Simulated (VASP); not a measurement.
# From one sheet to two: 1T-CdI2 monolayer, part 6 of 6

What are the lattice, gap and band positions of 1T-CdI2 monolayer, and what does a second sheet change?

VASP 6.6.1, plane waves and PAW; the level of theory is named at each step.

So far. Step 12 (A rigid stacking): Energy at zero smearing: 3.10159 eV. Step 13 (Relaxing the bilayer): The run ended after 14 ionic steps, 0.022 eV below its first step, once the forces on the free atoms met EDIFFG = -0.004.

## (14) Levels and bands of the bilayer

Level of this step: optB86b-vdW; plane waves and PAW (Cd, I) (VASP).

The same static run as for one sheet shows what the neighbour does to the levels.

INCAR reads:

```
SYSTEM = CdI2
PREC = Normal
ENCUT = 360
EDIFF = 1E-06
NELM = 120
ISMEAR = 0
SIGMA = 0.03
LREAL = .FALSE.
ALGO = Fast
GGA = MK
AGGAC = 0
LUSE_VDW = .TRUE.
PARAM1 = 0.1234
PARAM2 = 1
LASPH = .TRUE.
NBANDS = 32
LORBIT = 11
LWAVE = .FALSE.
LCHARG = .FALSE.
KPAR = 4
IDIPOL = 3
LDIPOL = .TRUE.
DIPOL = 0.5 0.5 0.5
LVHAR = .TRUE.
LVACPOTAV = .TRUE.
NEDOS = 1500
```

POSCAR reads:

```
CdI2
1.0
    4.2308359872      0.0000000000      0.0000000000
   -2.1154179936      3.6640114442      0.0000000000
    0.0000000000      0.0000000000     27.0779493168
Cd I
2 4
Direct
    0.0000000000      0.0000000000      0.3725496282
    0.0000000000      0.0000000000      0.6274503718
    0.3333333300      0.6666666700      0.3080629498
    0.6666666700      0.3333333300      0.4370592419
    0.3333333300      0.6666666700      0.5629407581
    0.6666666700      0.3333333300      0.6919370502
```

KPOINTS reads:

```
Automatic mesh
0
Gamma
9 9 1
0 0 0
```

KPOINTS_OPT reads:

```
Line mode
14
Line-mode
Reciprocal
  0.00000000   0.00000000   0.00000000 GAMMA
  0.50000000   0.00000000   0.00000000 M

  0.50000000   0.00000000   0.00000000 M
  0.33333333   0.33333333   0.00000000 K

  0.33333333   0.33333333   0.00000000 K
  0.00000000   0.00000000   0.00000000 GAMMA
```

Potentials, in the order of the species: Cd and I (PBE family, release 64).

The run is started by

```
> mpirun -np 4 vasp_std
```

The program printed:

```text
[... set-up lines as in an earlier step ...]
 entering main loop
       N       E                     dE             d eps       ncg     rms          rms(c)
DAV:   1     0.363400780457E+03    0.36340E+03   -0.16095E+04   768   0.945E+02
DAV:   2     0.345480470245E+02   -0.32885E+03   -0.32065E+03  1008   0.239E+02
DAV:   3     0.326432875270E+01   -0.31284E+02   -0.31171E+02   880   0.800E+01
DAV:   4     0.240731363239E+01   -0.85702E+00   -0.85628E+00  1048   0.131E+01
DAV:   5     0.239177457296E+01   -0.15539E-01   -0.15538E-01   944   0.199E+00    0.849E+00
RMM:   6     0.303278497694E+01    0.64101E+00   -0.13691E+00   792   0.526E+00    0.711E+00
RMM:   7     0.306717189898E+01    0.34387E-01   -0.73583E-01   838   0.288E+00    0.195E+00
RMM:   8     0.307896806000E+01    0.11796E-01   -0.46748E-02   859   0.118E+00    0.538E-01
RMM:   9     0.307982403202E+01    0.85597E-03   -0.19089E-02   851   0.477E-01    0.245E-01
RMM:  10     0.307952009797E+01   -0.30393E-03   -0.16066E-03   921   0.222E-01    0.568E-02
RMM:  11     0.307926232640E+01   -0.25777E-03   -0.45644E-04   925   0.113E-01    0.481E-02
RMM:  12     0.307911785217E+01   -0.14447E-03   -0.98172E-05   910   0.426E-02    0.403E-02
RMM:  13     0.307887003783E+01   -0.24781E-03   -0.11655E-04   914   0.413E-02    0.160E-02
RMM:  14     0.307889150812E+01    0.21470E-04   -0.14350E-05   723   0.153E-02    0.813E-03
RMM:  15     0.307885136240E+01   -0.40146E-04   -0.87007E-06   697   0.106E-02    0.794E-03
RMM:  16     0.307874355591E+01   -0.10781E-03   -0.58546E-05   825   0.191E-02    0.476E-03
RMM:  17     0.307873220443E+01   -0.11351E-04   -0.22606E-06   637   0.549E-03    0.323E-03
RMM:  18     0.307872349237E+01   -0.87121E-05   -0.27817E-06   634   0.462E-03    0.288E-03
RMM:  19     0.307871945020E+01   -0.40422E-05   -0.13833E-06   594   0.384E-03    0.594E-04
RMM:  20     0.307871626939E+01   -0.31808E-05   -0.52063E-07   403   0.206E-03    0.649E-04
RMM:  21     0.307871283673E+01   -0.34327E-05   -0.31975E-07   411   0.182E-03    0.493E-04
RMM:  22     0.307871213845E+01   -0.69828E-06   -0.44922E-08   279   0.115E-03
 [... a notice as in an earlier step ...]

   1 F= 0.30787121E+01 E0= 0.30787121E+01  d E =-.270028E-12
 Start KPOINTS_OPT (optional k-point list driver)
k-point batch [1-12\42]
       N       E                     dE             ncg
DAV:   1    -0.232407706920E+03   -0.53470E+04      768
DAV:   2    -0.421301892373E+04   -0.39806E+04     1008
DAV:   3    -0.459322092152E+04   -0.38020E+03      888
DAV:   4    -0.460448861633E+04   -0.11268E+02     1032
DAV:   5    -0.460471527326E+04   -0.22666E+00      984
DAV:   6    -0.460472377185E+04   -0.84986E-02     1072
DAV:   7    -0.460472404767E+04   -0.27582E-03      992
DAV:   8    -0.460472406258E+04   -0.14910E-04      808
DAV:   9    -0.460472406331E+04   -0.72751E-06      624
[...]
k-point batch [37-42\42]
       N       E                     dE             ncg
DAV:   1     0.553995454644E+04   -0.93041E+03      384
DAV:   2     0.355770115304E+04   -0.19823E+04      528
DAV:   3     0.337628221325E+04   -0.18142E+03      440
DAV:   4     0.337128587681E+04   -0.49963E+01      528
DAV:   5     0.337118394798E+04   -0.10193E+00      480
DAV:   6     0.337118001800E+04   -0.39300E-02      528
DAV:   7     0.337117987717E+04   -0.14083E-03      496
DAV:   8     0.337117986935E+04   -0.78211E-05      400
DAV:   9     0.337117986889E+04   -0.45839E-06      320
```

The job ended after 79 s (4 MPI ranks of Intel Xeon 6975P-C (Granite Rapids), shared host; peak memory 2.1 GiB).

OUTCAR, selected parts (step 14):

```text
   NELECT =      52.0000    total number of electrons

 E-fermi :  -1.9770

 k-point     1 :       0.0000    0.0000    0.0000
  band No.  band energies     occupation
    ...
     22      -2.4045      2.00000
     23      -2.1947      2.00000
     24      -2.1947      2.00000
     25      -2.1237      2.00000
     26      -2.1237      2.00000
     27       0.4354      0.00000
     28       1.0239      0.00000
     29       2.3958      0.00000
     30       2.3985      0.00000
     31       3.2612      0.00000
    ...

Total vdW correction in eV:     11.2566515

  Total        0.0973403      0.0973403     -0.3022627     -0.0000000      0.0000000      0.0000000
  in kB        0.3715391      0.3715391     -1.1537092     -0.0000000      0.0000000      0.0000000
  external PRESSURE =      -0.1368770 kB  Pullay stress =       0.0000000 kB

 POSITION                                       TOTAL-FORCE (eV/Angst)
 -----------------------------------------------------------------------------------
      0.00000      0.00000     10.08788         0.000000     -0.000000      0.001811
      0.00000      0.00000     16.99007        -0.000000      0.000000     -0.001811
     -0.00000      2.44267      8.34171        -0.000000      0.000000      0.002428
      2.11542      1.22134     11.83467         0.000000      0.000000     -0.001965
     -0.00000      2.44267     15.24328        -0.000000      0.000000      0.001965
      2.11542      1.22134     18.73624         0.000000      0.000000     -0.002428
 -----------------------------------------------------------------------------------
    total drift:                                0.000000     -0.000000      0.000000

  FREE ENERGIE OF THE ION-ELECTRON SYSTEM (eV)
  ---------------------------------------------------
  free  energy   TOTEN  =         3.0787121385 eV

  energy  without entropy=        3.0787121385  energy(sigma->0) =        3.07871214

Total vdW correction in eV:     11.2566542

 vacuum level on the upper side and lower side of the slab         4.235         4.235

[... 9 parts as in an earlier step ...]

[... 9 further parts left out ...]
```

Numbers from this step:

```yaml
electronic_steps: 22
fermi_energy: -1.977 eV
least_gap_on_mesh_and_path: 2.249 eV
least_direct_gap_on_mesh_and_path: 2.451 eV
vacuum_levels: 4.235, 4.235 eV
ionisation_potentials_of_the_upper_and_lower_face: 6.352, 6.352 eV
electron_affinities_of_the_upper_and_lower_face: 4.103, 4.103 eV
```

The electronic bands at the labelled points (eV, zero at the valence-band top; v1 is the highest filled band, c1 the lowest empty one):

```csv
point,v4,v3,v2,v1,c1,c2,c3,c4
Γ,-0.08,-0.08,-0.01,-0.01,2.55,3.14,4.51,4.52
M,-0.64,-0.52,-0.37,-0.20,2.25,2.42,4.94,4.99
K,-0.91,-0.91,-0.49,-0.49,2.71,3.11,5.65,5.65
Γ,-0.08,-0.08,-0.01,-0.01,2.55,3.14,4.51,4.52
```

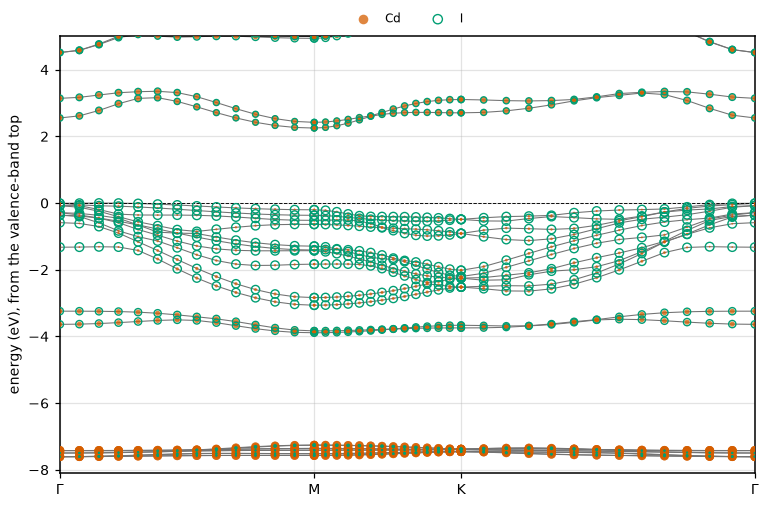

Electronic bands along the path; dots are coloured as in the legend, and their area grows with the weight.

The planar average of the electrostatic potential oscillates, so the rows of the table below give means over windows of 2.5 Å about each position, cut where the curve ends. Its maxima inside the range that stand out by 2 % of the span (Å: eV): 9.5: -0.125, 10.7: -0.132, 13.5: 5.53, 16.3: -0.132, 17.6: -0.125. Its minima: 8.4: -10.6, 10.1: -0.517, 11.8: -10.6, 15.3: -10.6, 17.0: -0.517, 18.7: -10.6.

Zero at the Fermi level. Planar average of the electrostatic potential against height; means over each step:

```csv
height (Å),planar average of the electrostatic potential (eV)
0.0,6.21
2.5,6.21
5.0,6.20
7.5,-1.00
10.0,-1.39
12.5,-1.96
15.0,-3.26
17.5,-2.64
20.0,1.66
22.5,6.21
25.0,6.21
```

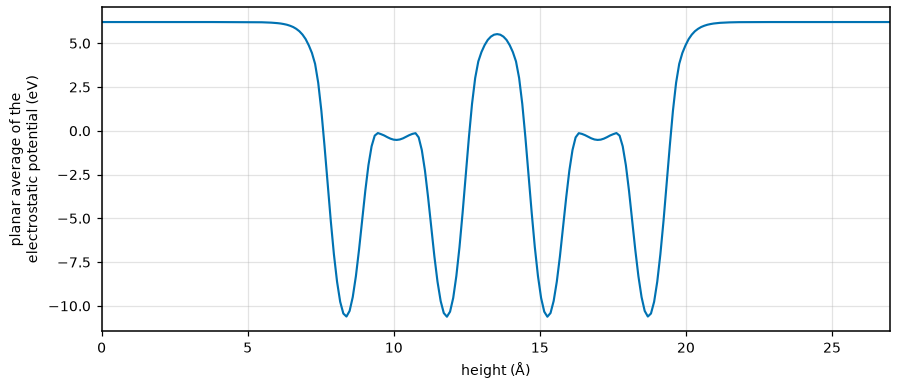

Planar average of the electrostatic potential against height.

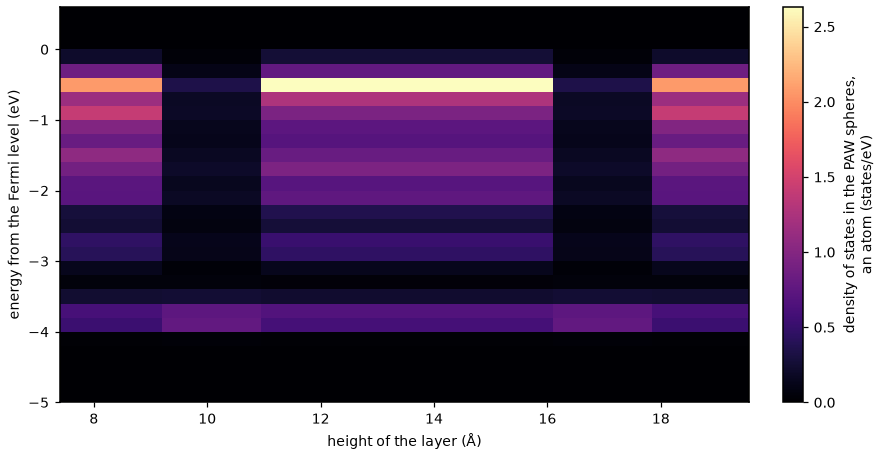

Density of states in the PAW spheres, an atom over height of the layer and energy from the Fermi level.

The map of layer states is cut here 0.5 eV above the Fermi level, so it leaves out the states above that, and it starts at -5 eV, leaving out a taller peak below that would set the scale.

The vacuum level lies 6.35 eV above the highest filled level at the upper face; both faces agree, as the slab has next to no dipole.

The program found no field-free point at its default tolerance, but its printed level agrees with the flat part of the planar average.

## (15) Derived quantities

This step: monolayer and bilayer, optB86b-vdW; plane waves and PAW + nonlocal (VASP 6.6.1).

This step runs nothing: it gathers the runs above.

This step gave:

- polarisability per area of the slab or monolayer: 0.4386 Å
- gap with spin orbit: 2.032 eV
- binding energy: -15.66 meV/Å²
- interlayer gap: 3.409 Å
- bilayer gap: 2.249 eV
- bilayer level below vacuum: 6.352 eV
- lattice a: 4.231 Å
- lattice b: 4.231 Å
- thickness: 3.489 Å
- monolayer gap: 2.350 eV
- ionisation potential at the upper face: 6.381 eV

VASP counts both for electrons: a positive EFIELD is a field along -c, and a positive dipole, in electrons times A, points along -c. Field, by row:

```csv
EFIELD (eV/Å),dipole along z of the monolayer (e Å),energy change of the monolayer (eV)
-0.1,-0.04722,-0.002364
0,0,0
0.1,0.04722,-0.002364
```

Rigid sheets, 3.1 Å apart. Stackings, by row:

```csv
stacking,energy above the lowest (meV/Å²)
"same orientation, shift 0.00 0.00",0
"turned by 180 degrees, shift 0.33 0.67",0.02991
"same orientation, shift 0.67 0.33",0.607
"same orientation, shift 0.33 0.67",40.65
"turned by 180 degrees, shift 0.00 0.00",41.87
```

The polarisability is the slope of the dipole against the field, as a volume for each unit of area.

## (16) What came out

```json
{
  "lattice a": "4.23 Å",
  "monolayer gap": "2.35 eV",
  "gap with spin orbit": "2.03 eV",
  "binding energy": "-15.7 meV/Å²",
  "interlayer gap": "3.41 Å",
  "bilayer gap": "2.25 eV",
  "polarisability per area of the slab or monolayer": "0.439 Å"
}
```

What this shows: The monolayer relaxes to a = 4.231 Å and has a gap of 2.35 eV (2.03 eV with spin-orbit coupling). The ionisation potential is 6.38 eV at both faces. Of 5 rigid stackings the lowest has the upper sheet in the same orientation and shifted by (0.00, 0.00) in cell vectors, and the highest lies 41.9 meV/Å² above it. Relaxed, the sheets lie 3.41 Å apart and bind by 15.7 meV/Å². The next stacking lies close, and only the lowest was relaxed, so the order could change. The second sheet narrows the gap, to 2.25 eV. All runs are without spin polarisation. The bilayer keeps the monolayer's lattice, and only high-symmetry stackings were tried. Semilocal gaps are too small. Levels against the vacuum, binding and the bilayer's gap are without spin-orbit coupling.

[Lines on the potential files, build, host, timing and source positions are cut from VASP's logs without a mark.]

[Logs are printed without paths, hosts, clocks, repeated set-up lines and the standing remarks that a program may print on its own settings, such as how far it seeks lower states.]

[Hosts, paths, dates, database ids (printed as entryN), source tags and the programs' standing remarks are cut or masked in the printed files.]

[Runs that stopped without an error message from VASP are left out.]

[In band tables of VASP the shares of atoms and orbitals are scaled to a sum of 1 inside the atoms' spheres.]
